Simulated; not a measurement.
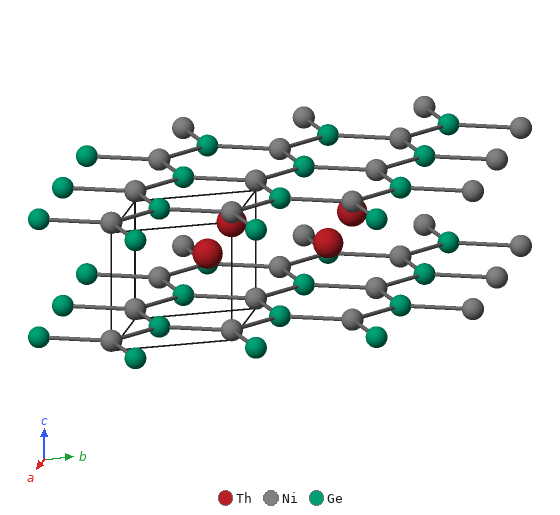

System ThNiGe (space group P-6m2, No. 187); source of the atomic positions: the end point of a relaxation at fixed volume with the program, DFT PBEsol, scalar-relativistic, plane waves, PAW; the starting structure was generated, so it need not be a known form of this composition.

Bonds are taken as Ge–Ni below 2.7 Å; Th is left out of the net, as the electropositive filling of the structure; no other contact counts. Simplification: prune 0- and 1-connected atoms, fold 2-connected ones into links.

Q: What kind of net remains, and which atoms are its nodes?

A: A uninodal 3-connected, two-periodic (layers) net: Ni and Ge are 3-connected nodes.

Q: Does the net have a name?

A: It is the hcb net, known from graphene.

Q: How do the layers lie?

A: The layers lie parallel to (001).

Q: Give the point symbol of each node (shortest cycle at each angle).

A: Ni and Ge: 6³.

The PBEsol fixed-volume relaxation behind this (3 atoms in its input) took 17 s on 4 threads (processor not recorded). The program was a development build.
